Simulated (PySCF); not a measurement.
**NMR shielding calculation of C7H12**

System: C7H12, SMILES C[C@@H]1C[C@@H]2C[C@@H]2C1.
Method: GIAO mPW1PW91/pcSseg-1 NMR shielding, non-relativistic, IEF-PCM cyclohexane (PySCF 2.14.0).

The geometry comes from this level: GFN2-xTB. Figures and captions count atoms from 1; the log counts them from 0 in places.

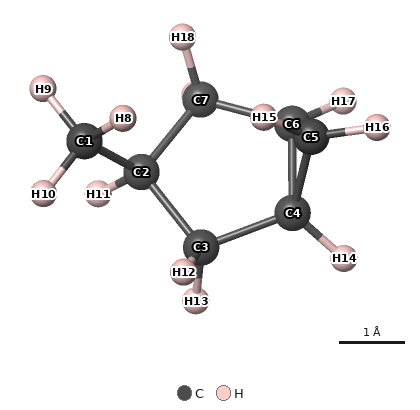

The structure (ball-and-stick view, seen at a tilt; atoms are numbered from 1 in the order of the input).

**Input file**
```
{"job": {"xc": "mPW1PW91", "basis": "pcSseg-1", "solvent": "cyclohexane", "kind": "nmr", "pop": false}, "charge": 0, "multiplicity": 1}
C     -1.712219    -0.291773     1.160774
C     -0.853597    -0.694759    -0.036062
C      0.539352    -1.213433     0.389104
C      1.549677    -0.188020    -0.075578
C      1.379536     1.211975     0.432982
C      0.854097     0.834055    -0.919216
C     -0.614191     0.481999    -1.009659
H     -1.243819     0.502414     1.736480
H     -2.686655     0.058662     0.825427
H     -1.867100    -1.144926     1.818807
H     -1.388963    -1.491867    -0.560579
H      0.586997    -1.360736     1.469601
H      0.752176    -2.172854    -0.085938
H      2.544129    -0.541410    -0.309152
H      0.678402     1.393685     1.231244
H      2.255116     1.843160     0.475570
H      1.317286     1.261371    -1.797317
H     -1.246003     1.334270    -0.753198
H     -0.854024     0.187438    -2.032918
```

The first line tells a small driver script what to run in PySCF; the rest is the geometry in Å.

Run on 1 CPU thread, shared host.

Launched with:
```bash
OMP_NUM_THREADS=1 python <driver script> task.json out
```

**Log**
```
coarse grid: 15048 points
cycle   1  E = -273.7552234581  dE =  9.606e-01  |g| = 4.169e-01  |ddm| = 3.775e+00
cycle   2  E = -273.7429669428  dE =  1.226e-02  |g| = 4.886e-01  |ddm| = 8.563e-01
cycle   3  E = -273.8045440891  dE = -6.158e-02  |g| = 4.372e-02  |ddm| = 5.211e-01
cycle   4  E = -273.8048777127  dE = -3.336e-04  |g| = 1.768e-02  |ddm| = 6.352e-02
cycle   5  E = -273.8049432303  dE = -6.552e-05  |g| = 5.302e-03  |ddm| = 1.855e-02
cycle   6  E = -273.8049498780  dE = -6.648e-06  |g| = 6.675e-04  |ddm| = 5.368e-03
final grid: 142920 points
cycle   7  E = -273.8503938636  dE = -5.848e-05  |g| = 6.616e-03  |ddm| = 4.050e-02
cycle   8  E = -273.8503885916  dE =  5.272e-06  |g| = 8.194e-03  |ddm| = 1.480e-02
cycle   9  E = -273.8504055187  dE = -1.693e-05  |g| = 4.252e-04  |ddm| = 8.203e-03
cycle  10  E = -273.8504055514  dE = -3.278e-08  |g| = 1.924e-04  |ddm| = 6.265e-04
cycle  11  E = -273.8504055595  dE = -8.089e-09  |g| = 4.559e-05  |ddm| = 1.774e-04
cycle  12  E = -273.8504055600  dE = -4.995e-10  |g| = 7.551e-06  |ddm| = 5.844e-05
```

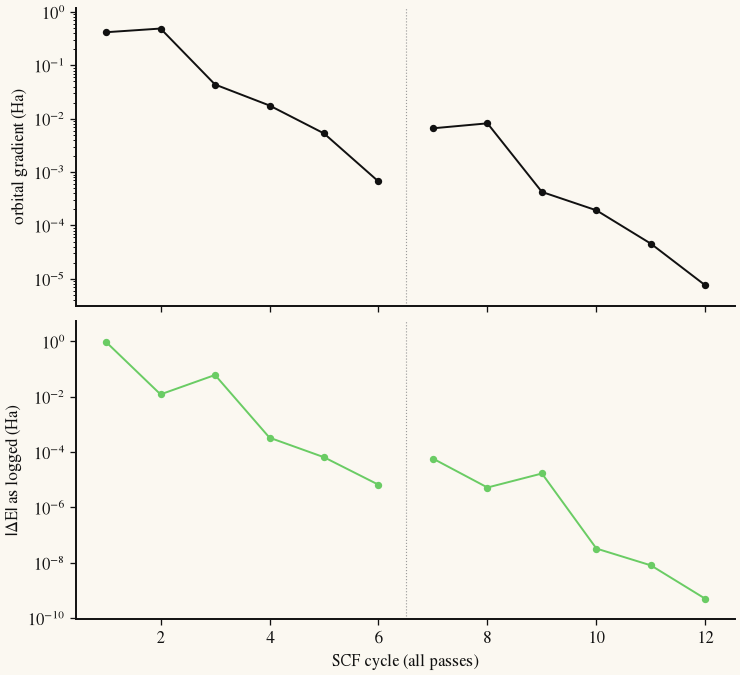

Convergence of the self-consistent field: orbital gradient and size of the energy change against the SCF cycle. The dotted line marks the change from a coarse to the final integration grid. The first 6 cycles use a coarse grid, the final grid takes over at cycle 7, and the field converges after 12 cycles in all.

```
converged SCF energy = -273.8504055600

GIAO shielding tensors (ppm)
atom      isotropic    diamagn.    paramagn.     s11        s22        s33       span
  0 C      157.614     246.197     -88.584    139.258    152.728    180.855     41.598
  1 C      150.033     246.077     -96.044    115.769    167.089    167.242     51.473
  2 C      146.012     244.973     -98.961    117.675    153.450    166.911     49.236
  3 C      162.293     251.665     -89.373    115.833    158.268    212.777     96.944
  4 C      171.502     252.874     -81.372    150.631    160.314    203.563     52.933
  5 C      162.297     251.054     -88.756    115.820    158.290    212.782     96.962
  6 C      146.033     244.795     -98.762    117.724    153.463    166.911     49.187
  7 H       31.101      30.186       0.916     26.202     31.636     35.466      9.265
  8 H       30.761      29.069       1.693     26.115     27.991     38.179     12.064
  9 H       30.761      29.012       1.749     26.114     27.991     38.178     12.064
 10 H       29.478      31.585      -2.107     25.950     26.523     35.961     10.011
 11 H       30.397      30.521      -0.124     26.190     28.808     36.194     10.004
 12 H       29.421      30.639      -1.218     24.293     27.598     36.372     12.078
 13 H       30.466      31.705      -1.239     23.468     26.904     41.026     17.558
 14 H       31.901      31.642       0.259     24.748     32.265     38.689     13.941
 15 H       31.210      30.647       0.564     25.132     26.542     41.957     16.825
 16 H       30.468      31.664      -1.196     23.470     26.905     41.028     17.558
 17 H       30.399      30.611      -0.213     26.192     28.809     36.195     10.003
 18 H       29.423      30.681      -1.258     24.294     27.598     36.375     12.081
```

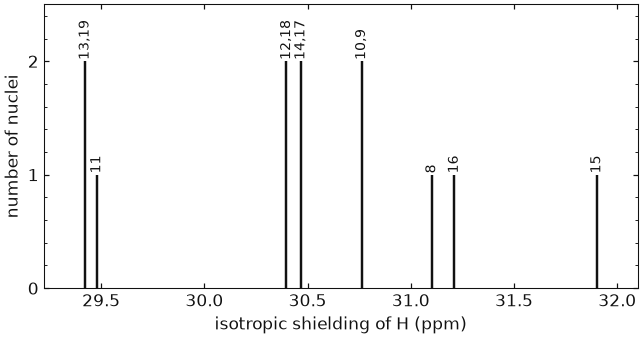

Isotropic shieldings of the hydrogen nuclei in this fixed geometry, labelled by atom number; shielding grows to the right, so chemical shift grows to the left. The least shielded is H13 (29.4 ppm), the most shielded H15 (31.9 ppm).

**Summary**

```tsv
quantity	value
outcome	converged
total energy	−273.850406 hartree
HOMO	−7.63 eV
LUMO	1.45 eV
dipole moment	0.32 D
isotropic shielding, C	146.0 to 171.5 ppm
isotropic shielding, H	29.4 to 31.9 ppm
wall time	20 s
peak memory	1.1 GiB
```

Hardware: one thread of Arm Neoverse V2. The machine was shared with other jobs.
